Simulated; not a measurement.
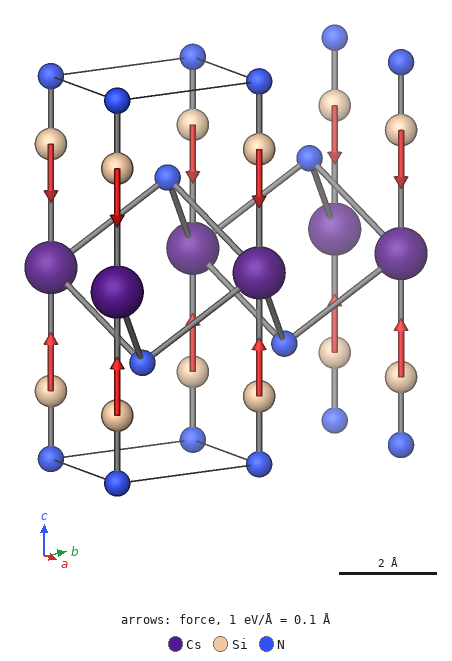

Starting geometry of solid CsSi2N3 (a generated structure, set up in P-3m1) (coarse preliminary run) with the computed forces as red arrows. The picture is a ball-and-stick view of the cell of the calculation, repeated 1 × 2 × 1 with one cell outlined, seen slightly off an axis.

Level of theory: DFT PBE, scalar-relativistic, plane waves, PAW.

Input file:
```yaml
crystal:
  lattice:
    - [4.40192947, 0.0, 0.0]
    - [-2.20096474, 3.81218275, 0.0]
    - [0.0, 0.0, 7.97943935]
  atoms:
    - { symbol: Cs, position: [0.0, 0.0, 0.5] }
    - { symbol: Si, position: [0.0, 0.0, 0.17733514] }
    - { symbol: Si, position: [0.0, 0.0, 0.82266486] }
    - { symbol: "N", position: [0.0, 0.0, 0.0], spin: 1.0 }
    - { symbol: "N", position: [0.33333333, 0.66666667, 0.72308602], spin: 1.0 }
    - { symbol: "N", position: [0.66666667, 0.33333333, 0.27691398], spin: 1.0 }
basis:
  ecutwfc: 420
kpoints:
  mp_grid: { grid: [6, 6, 2] }
hamiltonian:
  xc: pbe
scf:
  occupations: { method: gaussian, width: 0.1 }
  lower_state_search: "off"
output:
  forces: true
  stress: true
  eigenvalues: true
  populations: true
magnetization:
  spin_polarized: true
relax:
  adjacent_minimum: "off"
  f_tol: 0.04
  max_steps: 70
  cell: { stress_tol: 0.4 }
```

Launched with:
```bash
dft run input.yaml --threads 1 --pin off --max-ram 2560MiB --backend cpu --events-out ev --progress --plain --runs-dir out
```

**Is this structure relaxed? If not, where do the atoms go?**

It isn't relaxed: the largest force vector, on Si atoms, is 12.42 eV/Å. The final displacements have little in common with the starting forces (cosine between the two patterns −0.25). The energy falls by 2322 meV per atom in 12 accepted moves (15 points after the start). Largest force component: 12 eV/Å at the start, 0.022 eV/Å at the end. The pressure goes from 12.32 to 0.06 GPa. The line search rejected the trial step at point 9 of the run. The SCF was repeated twice at an unchanged geometry on a basis and grid sized afresh for the cell, which shifted the energy by 18.2 meV per atom at most. The largest moves relative to the cell, 0.46 Å, are those of N5 and N6. N5 goes along +c. By element the largest moves are N 0.46 Å, Si 0.15 Å. Cs stays in place. The drawn cell changes as follows: a = b 4.402 → 3.073 Å (−30.2 %), c 7.979 → 9.968 Å (+24.9 %); the volume changes by −39.1 %. Near-neighbour distances that change, for instance: Cs1–Cs1 4.402 → 3.073 Å, Si2–Si2 4.402 → 3.073 Å, Cs1–Si2 2.575 → 3.368 Å, Si2–N6 2.663 → 1.902 Å. New bonds form: Si2–N6 (2.66 → 1.90 Å), Si3–N5 (2.66 → 1.90 Å). Bonds break: Cs1–Si2 (2.57 → 3.37 Å), Cs1–Si3 (2.57 → 3.37 Å). Bond angles that change, for instance: N5–Cs1–N6 89.6° → 122.9°, N5–Cs1–N5 90.4° → 57.1°, Cs1–N6–Cs1 90.4° → 57.1°. The space group stays P-3m1 (No. 164). The program noted that the starting moments weren't kept. The run may lie on a higher electronic state than the lowest, so the end point isn't shown to be the ground-state structure. Cost: 2.8 min on 1 thread of Arm Neoverse V1, with other jobs on the host, peak memory 0.44 GiB.

Limits of the set-up: the k-point mesh is coarse for a cell with partly filled bands.
